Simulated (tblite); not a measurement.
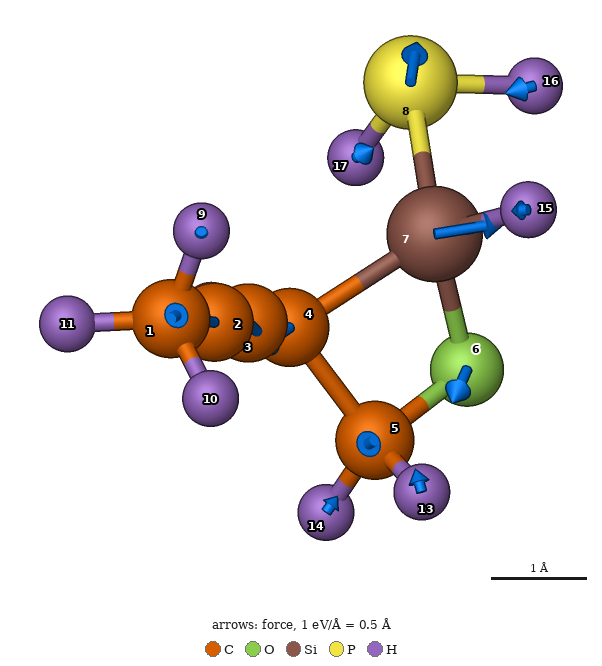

Starting geometry of C5H9OPSi with the computed forces as blue arrows. The picture is a ball-and-stick view, seen from a free direction.

The calculation used GFN2-xTB geometry optimisation, gas phase in tblite 0.8.0. 

**What follows when this structure is relaxed?**

It isn't relaxed: the largest force vector, on a C atom, is 2.55 eV/Å. The final displacements have little in common with the starting forces (cosine between the two patterns 0.21). The energy falls by 39.7 kJ/mol in 172 geometry steps. The atom that moves furthest after the best rigid fit is an H atom (2.05 Å). By element the largest moves are H 2.05 Å, P 0.80 Å, O 0.34 Å, Si 0.28 Å, C 0.22 Å. Some distances before and after: C–Si 1.862 → 1.928 Å, P–Si 2.186 → 2.235 Å, H–P 1.417 → 1.383 Å, C–C 1.478 → 1.448 Å. Bond angles that change, for instance: C–Si–H 118.1° → 112.5°, C–O–Si 92.6° → 96.7°, Si–P–H 97.3° → 93.3°. Among other motions, torsion angles change about P–Si by about 110°. The run took 2.6 s on 1 thread of Arm Neoverse N1 (shared host).
